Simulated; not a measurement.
# Calculations on N

### Relaxation

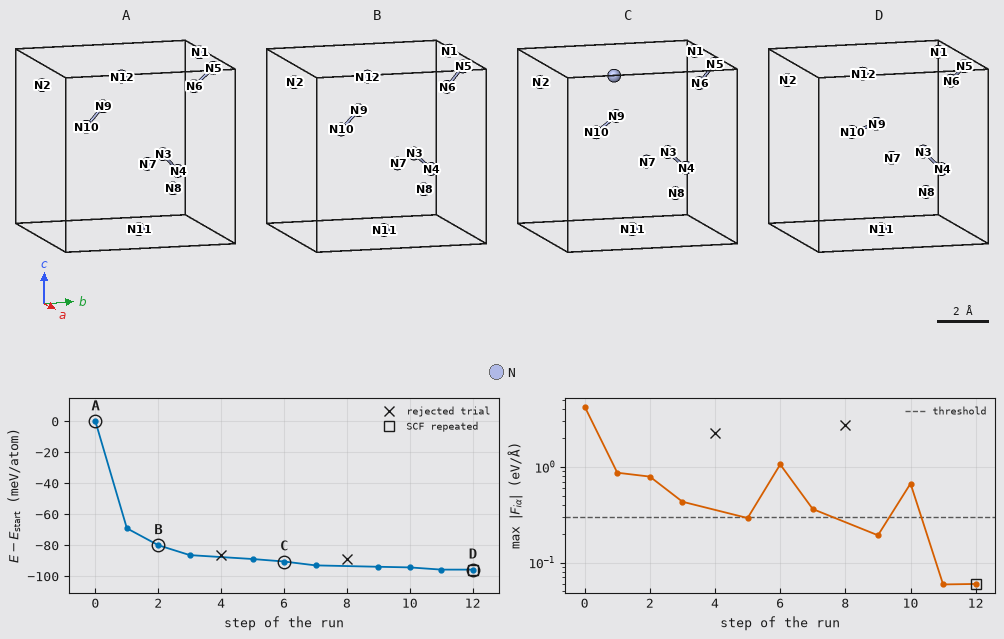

Frames of a relaxation of an amorphous cell of composition N, marked on the history of the run. Style: ball-and-stick. Shown: the cell of the calculation, slightly off an axis.

The cell holds 6 N2. The run prepares the start of a later molecular dynamics calculation, from a guessed geometry.

The calculation used DFT LDA, scalar-relativistic, plane waves, PAW.

Input
```yaml
crystal:
  lattice:
    - [7.03385, 0.0, 0.0]
    - [0.0, 7.03385, 0.0]
    - [0.0, 0.0, 7.03385]
  atoms:
    - { symbol: "N", position: [0.314963, -0.0100817, 0.9839277] }
    - { symbol: "N", position: [0.3125201, 0.0635264, 0.8411554] }
    - { symbol: "N", position: [0.5546415, 0.7040943, 0.4542101] }
    - { symbol: "N", position: [0.5015732, 0.8082023, 0.343968] }
    - { symbol: "N", position: [0.6891456, 0.9605824, 0.9584274] }
    - { symbol: "N", position: [0.6207204, 0.8679688, 0.8464061] }
    - { symbol: "N", position: [0.0990544, 0.7475164, 0.320093] }
    - { symbol: "N", position: [-0.0173779, 0.637481, 0.3320852] }
    - { symbol: "N", position: [0.9349081, 0.238459, 0.8141592] }
    - { symbol: "N", position: [0.9840338, 0.1257761, 0.7107315] }
    - { symbol: "N", position: [0.5578567, 0.5619053, 1.0310799] }
    - { symbol: "N", position: [0.5184875, 0.4710638, 0.9045652] }
basis:
  ecutwfc: 420.0
kpoints:
  mp_grid: { grid: [1, 1, 1] }
hamiltonian:
  xc: lda
scf:
  occupations: { method: fermi_dirac, width: 0.02 }
  lower_state_search: "off"
relax:
  f_tol: 0.3
  max_steps: 15
  adjacent_minimum: "off"
```

Run as
```bash
dft run input.yaml --threads 1 --pin off --max-ram 3072MiB --backend cpu --events-out ev --progress --plain --runs-dir out
```

### What happens along the run?

The largest move is that of N9, 1.16 Å roughly along [0 1 −1]. The lattice vectors keep their values. Among the contacts that change: N11–N12 1.130 → 1.094 Å. Over 9 accepted moves (12 points after the start) the energy falls by 95.6 meV per atom. The largest force component left free by the constraints goes from 4.3 to 0.06 eV/Å. The line search rejected the trial steps at points 4, 8 of the run, counted from 0. 1 step only repeated the SCF at the same geometry. The forces were under the threshold at step 5 (counted from 0), but the run went on from there. Cost: 14 s on 1 thread of Arm Neoverse V1, on a shared host, peak memory 0.31 GiB. From step 0 to 2: N6 moves most (0.31 Å), energy −79.9 meV per atom. From step 2 to 6: N atoms move most (0.39 Å), energy −10.5 meV per atom. From step 6 to 12: N9 moves most (0.49 Å), energy −5.2 meV per atom.

Limits of the set-up: the periodic images lie only 7.0 Å apart, so the values are limited by the cell's size.

### Dynamics

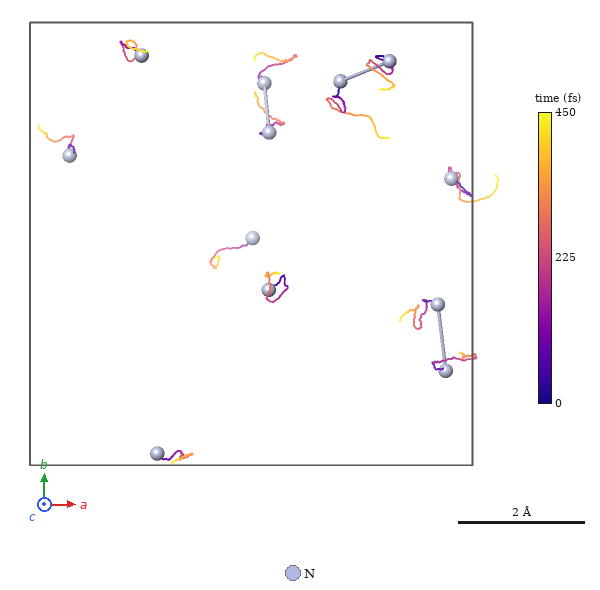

Molecular dynamics of a periodic cell with 6 N2 at 0.802 g/cm³, 450 fs long. Lines trace each atom's path, coloured by time; spheres stand at the starting positions. Seen along the c axis in the simulation cell.

Level of theory: DFT LDA, scalar-relativistic, plane waves, PAW. Settings: plane-wave cutoff 420 eV; k-point mesh 1 × 1 × 1; Fermi-Dirac smearing 0.02 eV; Langevin thermostat (NVT); set temperature 250 K; time step 1.5 fs; friction 0.02 per fs.

Question: How do the atoms move?

Answer: Root-mean-square distances from the starting positions over the second half, with the common drift of all atoms taken out: N 0.63 Å. The heavy atoms stay within a fraction of a molecule's size of their starting places; so short a run doesn't tell a liquid from a solid.

Limits of the set-up: the periodic images lie only 7.0 Å apart, so the values are limited by the cell's size.

### Dynamics

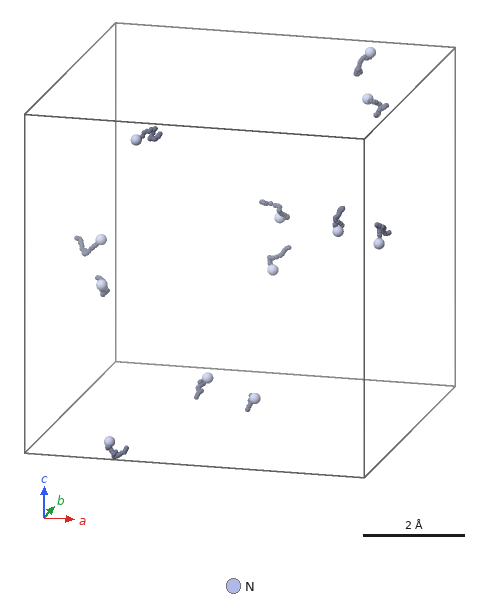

First-principles dynamics of a periodic cell with 6 N2 at 0.802 g/cm³, 200 fs long. It starts from the last geometry of an earlier run, with fresh velocities. Dots mark each atom's position at evenly spaced times, in the colour of its element; spheres stand at the starting positions. Seen slightly off an axis in the simulation cell.

The calculation used DFT LDA, scalar-relativistic, plane waves, PAW. Set-up: plane-wave cutoff 200 eV; k-point mesh 1 × 1 × 1; Fermi-Dirac smearing 0.02 eV; Langevin thermostat (NVT); set temperature 250 K; time step 1 fs; friction 0.05 per fs.

How do the atoms move?

Root-mean-square distances from the starting positions over the second half, with the common drift of all atoms taken out: N 0.42 Å. The heavy atoms stay within a fraction of a molecule's size of their starting places; so short a run doesn't tell a liquid from a solid. Over the second half the temperature averages 247 K (spread ±50 K). The potential energy in the second half lies on average 42.1 meV per atom below the first frame. The plane-wave cutoff is below what these potentials need, so energies and forces are off.

Limits of the set-up: the cutoff lies below the recommended one; the periodic images lie only 7.0 Å apart, so the values are limited by the cell's size.
